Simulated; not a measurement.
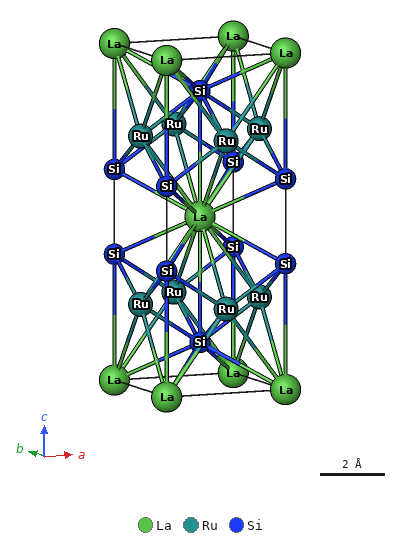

Fig. 1: The structure (ball-and-stick view of the cell 2 times as large as that of the calculation, set on its symmetry axes, seen slightly off an axis). An atom can appear more than once, as a periodic image.

# Single-point calculation, with input and output: LaRu$_{2}$Si$_{2}$

LaRu$_{2}$Si$_{2}$ (I4/mmm, 5 atoms in the cell), computed with DFT r2SCAN, scalar-relativistic, plane waves, PAW, no spin polarisation.

The structure was built on a prototype by a generator; it need not be a known phase. Figures and captions count atoms from 1; the log counts them from 0 in places.

Input:
```yaml
crystal:
  lattice:
    - [-2.04412088, 2.04412088, 5.35316804]
    - [2.04412088, -2.04412088, 5.35316804]
    - [2.04412088, 2.04412088, -5.35316804]
  atoms:
    - { symbol: La, position: [0.0, 0.0, 0.0] }
    - { symbol: Ru, position: [0.75, 0.25, 0.5] }
    - { symbol: Ru, position: [0.25, 0.75, 0.5] }
    - { symbol: Si, position: [0.374, 0.374, 0.0] }
    - { symbol: Si, position: [0.626, 0.626, 0.0] }
basis:
  ecutwfc: 500
kpoints:
  mp_grid: { grid: [6, 6, 6] }
hamiltonian:
  xc: r2scan
scf:
  occupations: { method: gaussian, width: 0.1 }
output:
  forces: true
  stress: true
  eigenvalues: true
```

Run on 8 threads of AMD EPYC (Zen 3), 32 GiB of memory available, shared host.

Launch command:
```bash
dft run input.yaml --threads 8 --pin off --max-ram 14336MiB --backend cpu --events-out ev --progress --plain --runs-dir out
```

Output:
```
basis.fft_grid_basis auto: the FFT boxes are laid along the combinations [[1, 0, 1], [0, 1, 1], [0, 0, 1]] of the cell's own vectors, 4.088, 4.088 and 6.084 Å long. The dense box has 30×30×45 points. Along the cell's own vectors, as sized, it would have 45×45×45, 2.25 times as many. Of the 16 symmetry operations that the crystal satisfies within crystal.symmetry.tolerance (time reversal apart; of a slab, those that keep its plane) the dense box along the cell's own vectors carries 16, and the one as laid loses 12 of those. basis.fft_grid_basis: typed keeps the cell's own vectors: state it where this run's energies or levels are differenced outside the engine with another run's, or held beside a run that keeps those vectors.
Engine: dft, x86_64-unknown-linux-gnu
Pseudopotentials: kind: paw
Pseudopotential: La, paw, valence charge 11, recommended cutoff 500 eV (meta_gga), La.paw
Pseudopotential: Ru, paw, valence charge 16, recommended cutoff 500 eV (meta_gga), Ru.paw
Pseudopotential: Si, paw, valence charge 4, recommended cutoff 500 eV (meta_gga), Si.paw
Functional definition: r2SCAN
  parameter k0 = 0.174
  parameter k1 = 0.065
  parameter a1 = 4.9479
  exchange = r2scan_x(k0 = k0, k1 = k1, a1 = a1)
  correlation = r2scan_c
Crystal: 5 atoms, lattice volume = 89.471 Å³
Basis set: ecut = 500 eV, 2315 PW (Γ), FFT grids on a1+a3, a2+a3, a3, exchange–correlation on 120×120×180 points (64 copies of the dense FFT grid, shifted against one another)
Bands: 31, of which v1, the nominal top of the filled ones, is band 26 counted from 1 (25 counted from 0)
Symmetry: 16 space group operations
Space group: I4/mmm (ITA 139), of the structure as read, at distance tolerance 4.5e-5 Å
k-points: 30 of 216
Non-local potential: La, projectors of the file, l = 0: 3, l = 1: 2, l = 2: 2, l = 3: 3
Non-local potential: Ru, projectors of the file, l = 0: 3, l = 1: 2, l = 2: 2, l = 3: 1
Non-local potential: Si, projectors of the file, l = 0: 2, l = 1: 2, l = 2: 2
PAW form: soft (Blöchl's): semilocal exchange-correlation on the pseudo side does not see the compensation charge
PAW frozen core: La, regenerated for the run's functional (the file was generated under x = pbe(κ = 0.804, μ = 0.2195149727645171), c = pbe(β = 0.06672455060314922))
PAW frozen core: Ru, regenerated for the run's functional (the file was generated under x = pbe(κ = 0.804, μ = 0.2195149727645171), c = pbe(β = 0.06672455060314922))
PAW frozen core: Si, regenerated for the run's functional (the file was generated under x = pbe(κ = 0.804, μ = 0.2195149727645171), c = pbe(β = 0.06672455060314922))
PAW one-centre angular grid: La, 974 points (default); XC on 160 Gauss nodes
PAW one-centre angular grid: Ru, 590 points (default); XC on 160 Gauss nodes
PAW one-centre angular grid: Si, 302 points (default); XC on 160 Gauss nodes
Initial density: superposition of atomic densities (neutral atoms: chi_scale 0, normalization atom), corrected by the library's trained network
Initial wavefunctions: pseudopotential atomic-orbital guess
Functional: x = r2scan, c = r2scan; τ floored in thin density (d = 2e-4 eV/Å³)
SCF iter   1: F=—  HF=-19328.349055 eV  |F-HF|=—  |Δ(HF+E_count)|=         —  Δρ=1.07e-2  dr2=3.03e-1  dr2_τ=3.84e-2  ethr=1.77e-3  ⟨swp⟩=5.5  Hψ=3634  notcnv=0
preconditioner: auto → Kerker (q_TF=auto, 2.484 Å⁻¹)  [metal: Δε(μ)=0.095 eV  Ē_g=7.738 eV  σ=0.100 eV  W_gap=0.46  n_scr=32 (ndim 8)  ℏωp=22.6 eV  f_vac=0.000  D(μ)=2.39/eV (n_scr^D=14)]
SCF iter   2: F=—  HF=-19328.404361 eV  |F-HF|=—  |Δ(HF+E_count)|=   5.53e-2  Δρ=5.91e-3  dr2=4.78e-2  dr2_τ=5.68e-3  ethr=5.94e-4  ⟨swp⟩=3.4  Hψ=1582  notcnv=0  defer=23
SCF iter   3: F=—  HF=-19328.400854 eV  |F-HF|=—  |Δ(HF+E_count)|=   3.51e-3  Δρ=2.60e-3  dr2=2.31e-2  dr2_τ=8.06e-4  ethr=9.38e-5  ⟨swp⟩=3.3  Hψ=1605  notcnv=0  defer=23
SCF iter   4: F=—  HF=-19328.398523 eV  |F-HF|=—  |Δ(HF+E_count)|=   2.33e-3  Δρ=1.01e-3  dr2=7.42e-4  dr2_τ=4.61e-5  ethr=4.54e-5  ⟨swp⟩=2.7  Hψ=1392  notcnv=0  defer=23
SCF iter   5: F=—  HF=-19328.398656 eV  |F-HF|=—  |Δ(HF+E_count)|=   1.32e-4  Δρ=4.89e-4  dr2=7.64e-4  dr2_τ=1.94e-5  ethr=1.45e-6  ⟨swp⟩=2.1  Hψ=1570  notcnv=0  defer=23
SCF iter   6: F=—  HF=-19328.398611 eV  |F-HF|=—  |Δ(HF+E_count)|=   4.41e-5  Δρ=7.86e-5  dr2=9.24e-6  dr2_τ=7.77e-7  ethr=1.45e-6  ⟨swp⟩=2.2  Hψ=1195  notcnv=0  defer=23
SCF iter   7: F=—  HF=-19328.398618 eV  |F-HF|=—  |Δ(HF+E_count)|=   6.51e-6  Δρ=3.68e-5  dr2=2.60e-6  dr2_τ=6.83e-8  ethr=1.81e-8  ⟨swp⟩=2.0  Hψ=1484  notcnv=0  defer=23
SCF iter   8: F=—  HF=-19328.398618 eV  |F-HF|=—  |Δ(HF+E_count)|=   1.67e-7  Δρ=1.85e-5  dr2=7.58e-7  dr2_τ=8.60e-9  ethr=5.10e-9  ⟨swp⟩=1.6  Hψ=1054  notcnv=0  defer=23
SCF iter   9: F=—  HF=-19328.398618 eV  |F-HF|=—  |Δ(HF+E_count)|=   1.45e-8  Δρ=6.13e-6  dr2=1.03e-7  dr2_τ=1.12e-9  ethr=1.49e-9  ⟨swp⟩=2.6  Hψ=1340  notcnv=0  defer=23
SCF iter  10: F=-19328.398618 eV  HF=-19328.398618 eV  |F-HF|=1.49e-9  |Δ(HF+E_count)|=   8.58e-9  Δρ=1.01e-6  dr2=1.91e-9  dr2_τ=5.47e-11  ethr=1.96e-10  ⟨swp⟩=8.6  Hψ=3917  notcnv=0
SCF 1 converged in 10 iterations: F = -19328.398618 eV  dr2 = 1.91e-9
  greatest PAW one-centre occupation: 0.997 electrons in one spin orbital (limit 2), on the Ru atom at site 2 (counted from 0), in its partial waves of l = 1
```

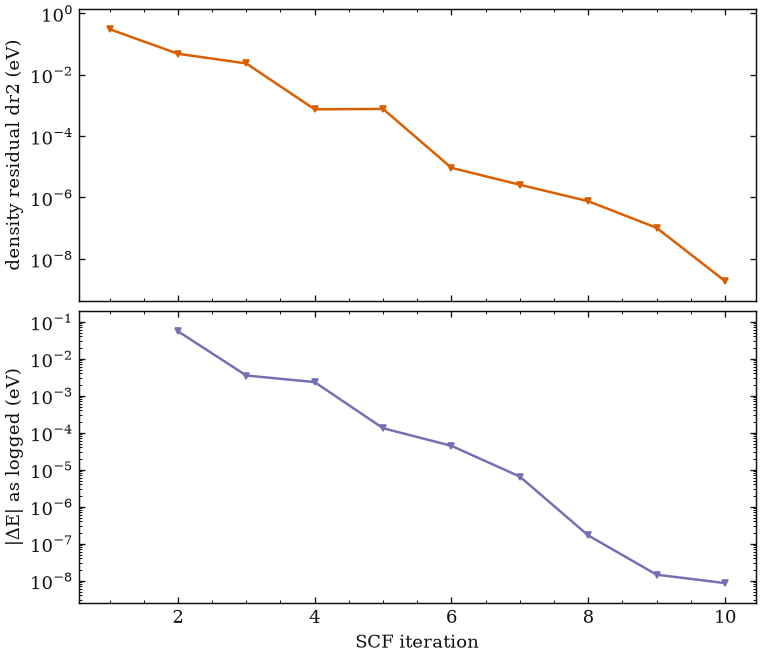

Fig. 2: Convergence of the self-consistent field: density residual dr2 and size of the energy change against the SCF iteration. The residual falls almost steadily, with no more than small rises.

```
SCF converged after 10 iterations
Free energy (F): -19328.398618 eV
Harris-Foulkes:  -19328.398618 eV  (|F-HF|=1.49e-9)
Internal energy: -19328.381879 eV  (E = F + TS)
E sigma→0 (E₀):  -19328.390248 eV
Entropy (-TS):   -0.016739 eV (-3.348 meV/atom)
Fermi energy:    14.608510 eV
--- Per-component energies (eV) ---
  E_band       = -331.370380
  E_kinetic    = 1307.661205
  E_local      = -4631.229545  (includes V_loc(G=0)·N_el)
  E_nonlocal   = 830.484151
  E_hartree    = 1717.926558
  E_xc         = -606.331652
  E_vxc        = -797.913027  (∫ρ·V_xc dr)
  E_paw        = -13435.518931  (= ΣΔE_a)
  E_vpaw       = -526.355965  (= ΣTr[D̂ρ^β])
  E_aug_tail   = 0.000169  (compensation charges beyond the density's cutoff)
  E_vtau       = 50.126251  (kinetic-family band-sum trace: ∫τ·v_τ [+ j·A + Jᵃ·Aᵃ] dr)
  E_ewald      = -4510.667569
  E_core_change = -0.706265  (= ΣΔE_core)
  E_smearing   = -0.016739  (= −TS)
  E_closure    = -0.000000  (closes the sum)
  Σ components = -19328.398618   (vs F -19328.398618, Δ=0.00e0)
--- Forces (eV/Å), atoms counted from 1 ---
  atom   1  La     0.00000000     0.00000000     0.00000000
  atom   2  Ru    -0.00000000     0.00000000     0.00000000
  atom   3  Ru     0.00000000     0.00000000     0.00000000
  atom   4  Si     0.00000000    -0.00000000    -1.66349357
  atom   5  Si    -0.00000000    -0.00000000     1.66349357
  max |Σ_I F_I| component: 1.65e-17 eV/Å
--- Stress (GPa, compression-positive) ---
        1.401256       0.000000       0.000000
        0.000000       1.401256       0.000000
        0.000000       0.000000     -10.819826
  P = ⅓ Tr σ = -2.6724 GPa (-26.724 kbar)
--- Band table (eV; the first three rows and the last of 30) ---
  k-point 0: bands = ["-59.6402", "-59.5874", "-29.0199", "-29.0199", "-28.8742", "-28.8061", "-28.7495", "-28.7495", "-18.7547", "-2.0772", "-2.0426", "-2.0426", "4.3161", "7.0668", "8.8315", "10.7337", "10.7337", "10.9520", "12.1106", "12.9316", "12.9316", "13.3539", "13.4803", "14.1047", "14.5498", "14.5498", "14.9966", "16.5124", "16.5379", "16.5379", "17.4578"]
  k-point 1: bands = ["-59.6336", "-59.5939", "-29.0299", "-28.9463", "-28.8653", "-28.8281", "-28.8143", "-28.7425", "-18.7396", "-2.1948", "-2.1356", "-2.0465", "4.8931", "7.1554", "9.3472", "10.1587", "11.1035", "11.4199", "11.6944", "11.7290", "13.3216", "13.3363", "13.4289", "14.1099", "14.1679", "14.5632", "14.6751", "15.4808", "16.6563", "16.9344", "17.4936"]
  k-point 2: bands = ["-59.6202", "-59.6070", "-29.0498", "-28.9833", "-28.8475", "-28.8306", "-28.7971", "-28.7285", "-18.7101", "-2.3833", "-2.3153", "-1.9900", "5.5717", "7.3262", "9.4098", "10.1404", "10.8977", "11.8238", "11.9277", "12.1793", "12.5481", "12.6016", "13.1910", "13.6997", "14.0899", "14.1304", "14.8332", "15.9915", "16.9231", "17.2888", "17.3721"]
  k-point 29: bands = ["-59.6402", "-59.5874", "-29.0199", "-29.0199", "-28.8748", "-28.8060", "-28.7494", "-28.7494", "-18.7508", "-2.1703", "-2.0339", "-2.0339", "5.2718", "5.8912", "9.3588", "10.4592", "10.4592", "10.9791", "11.2891", "12.1739", "12.6595", "12.6595", "14.6513", "14.9464", "15.3763", "15.3763", "16.5123", "16.7500", "17.0342", "17.2927", "17.2927"]
```

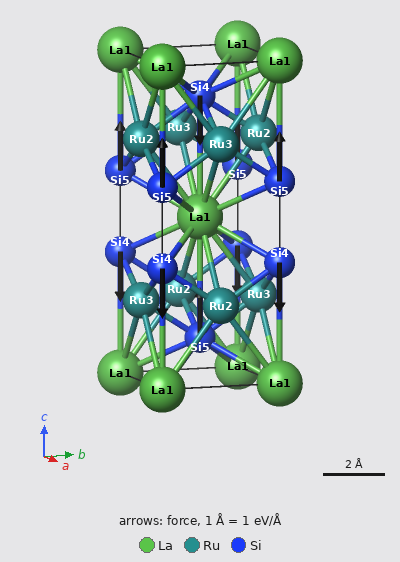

Fig. 3: Forces on the atoms as black arrows (ball-and-stick view of the cell 2 times as large as that of the calculation, set on its symmetry axes, seen slightly off an axis; atoms are numbered from 1 in the order of the input). The largest act on Si4, Si5 (1.66 eV/Å). The geometry is not a stationary point of this energy.

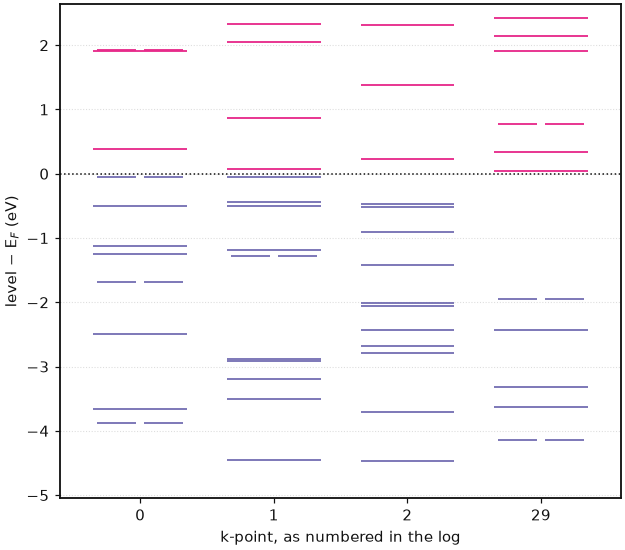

Fig. 4: Kohn–Sham levels near the Fermi level (dotted) at the few k-points that the log prints; levels within 0.02 eV of each other stand side by side. The system is metallic on the full mesh.

Summary:

| quantity | value |
| --- | --- |
| outcome | converged |
| space group (tolerance 0.01 Å) | I4/mmm (139) |
| electrons treated | 51 |
| free energy | −19328.3986 eV |
| Fermi energy | 14.609 eV |
| gap on the k-point mesh | none (metallic) |
| pressure | −2.67 GPa |
| largest force (length of the vector) | 1.663 eV/Å |
| wall time | 3 s (CPU time 19 s) |
| peak memory | 0.8 GiB |
